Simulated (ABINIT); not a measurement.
Sc₂C

```
CELL_PARAMETERS angstrom
3.24973 0.00000 0.00000
-1.62486 2.81434 0.00000
0.00000 0.00000 7.02800
ATOMIC_POSITIONS crystal
Sc 0.00000 0.00000 0.70233
Sc 0.00000 0.00000 0.29767
C 0.00000 0.00000 0.00000
```

Space group P6/mmm; a generated structure, not necessarily the stable one.

Level of theory: ABINIT Kohn-Sham DFT of a periodic cell, RPBE, JTH PAW PBE v2.0 in ABINIT.

> Predict the valence pseudo-density between the atoms.

Sc–C (2.09 Å): ρ at the midpoint is about 0.67 e/Å³.

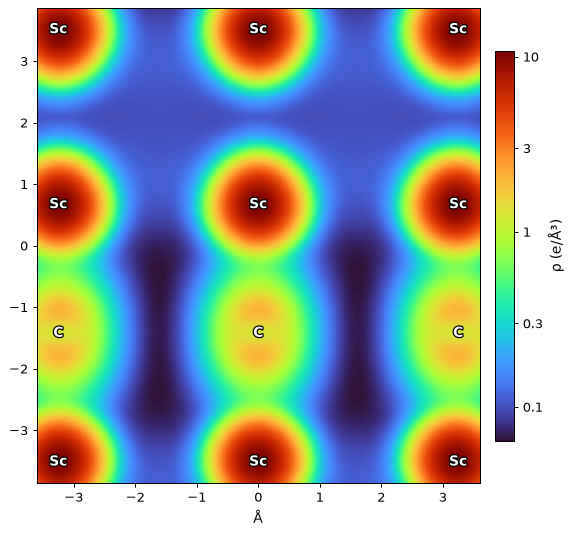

Computed valence pseudo-density on the (010) plane of the conventional cell. 

In a PAW calculation such maps are meaningful between the atoms, not at the nuclei.

Cost: the RPBE single point behind this (3 atoms in its input) took 59 s on one thread of Arm Neoverse V1. Launch command: `abinit run.abi > log 2>&1`. The host was shared with other jobs.
